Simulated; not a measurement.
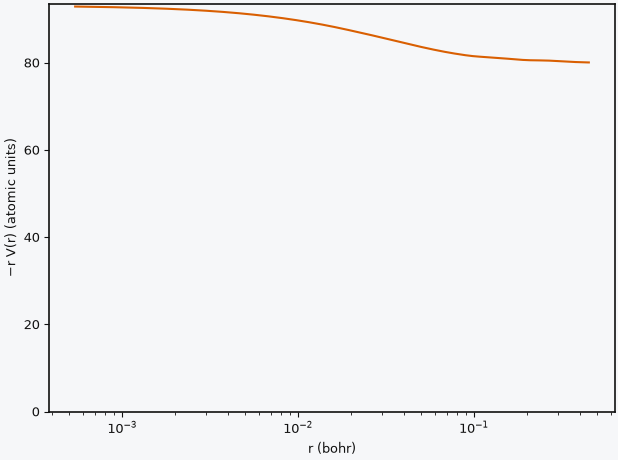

Np⁸⁰⁺ (Z = 93, 13 electrons) in the configuration [Ne] 3s2 3p1 (high spin). Theory: scalar-relativistic Kohn-Sham, PBE, spin-polarised, spherical densities, point nucleus (computed with the in-house radial solver).

The plot shows the screened charge −r V(r) of the Kohn-Sham potential of spin up.

Q: What does the plot show?

Answer: Close to the nucleus it reaches 92.9, near the nuclear charge 93. It falls through 86.5, midway between the nuclear and the ionic charge, at r = 0.025 bohr, and stands at 80.06 at the end of the plot (r = 0.45 bohr); the net charge is +80. The exact potential would level off one unit above the net charge.

Time and hardware: the run behind this took 0.19 s on one thread of Arm Neoverse N1. The host was shared, so the time is rough.
